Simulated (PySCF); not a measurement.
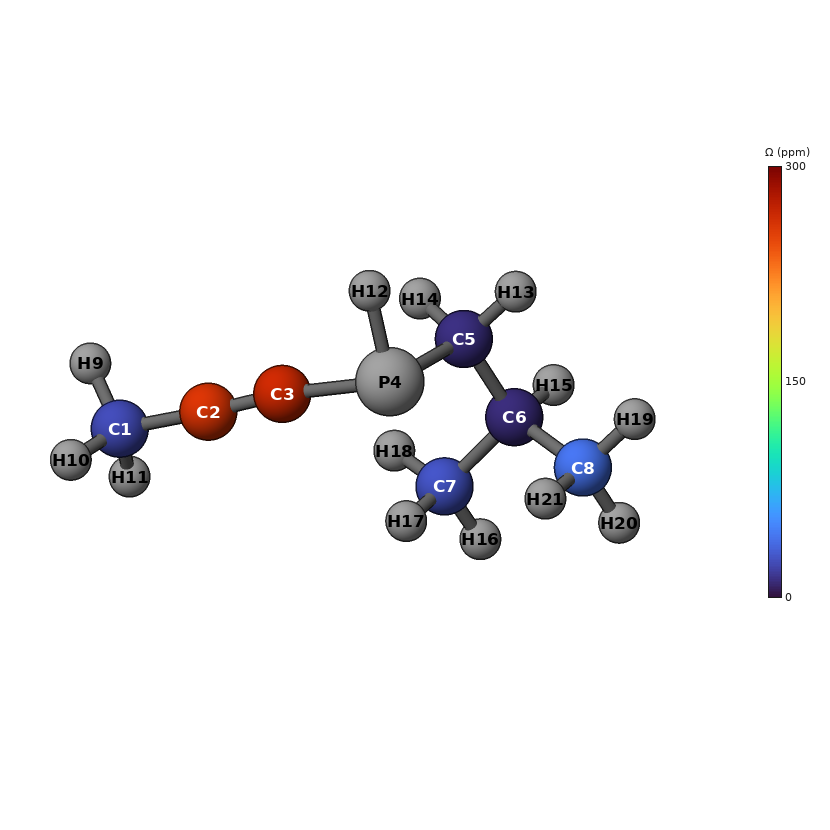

The C atoms are coloured by the span of their shielding tensor. The computed structure is the end point of a GFN2-xTB optimisation. No frequency run is at hand to confirm it as a minimum. Method: GIAO PBE0/pcSseg-1 NMR shielding, non-relativistic, gas phase (PySCF 2.14.0). Principal shieldings σ11 ≤ σ22 ≤ σ33, span Ω = σ33 − σ11, skew κ = 3(σiso − σ22)/Ω.

Give the shielding tensors of the C atoms.

| atom | σ11 | σ22 | σ33 | σiso | Ω | κ |
| --- | --- | --- | --- | --- | --- | --- |
| C1 | 172.3 | 172.8 | 196.9 | 180.7 | 24.6 | 0.96 |
| C2 | −11.5 | −0.2 | 248.2 | 78.9 | 259.7 | 0.91 |
| C3 | 8.9 | 24.3 | 275.0 | 102.7 | 266.2 | 0.88 |
| C5 | 142.8 | 147.1 | 155.3 | 148.4 | 12.5 | 0.31 |
| C6 | 150.8 | 156.6 | 162.0 | 156.5 | 11.2 | −0.03 |
| C7 | 150.1 | 153.8 | 178.1 | 160.7 | 27.9 | 0.74 |
| C8 | 144.7 | 158.5 | 186.7 | 163.3 | 42.0 | 0.34 |

Shieldings and span in ppm.

The geometry is semi-empirical. Around P such bond lengths and angles can be off by a tenth of an ångström or more and by several degrees, and values that hang on the shape move with them.

Time and hardware: the PBE0/pcSseg-1 NMR shielding run behind this (21 atoms in its input) took 87 s on one thread (processor not recorded).
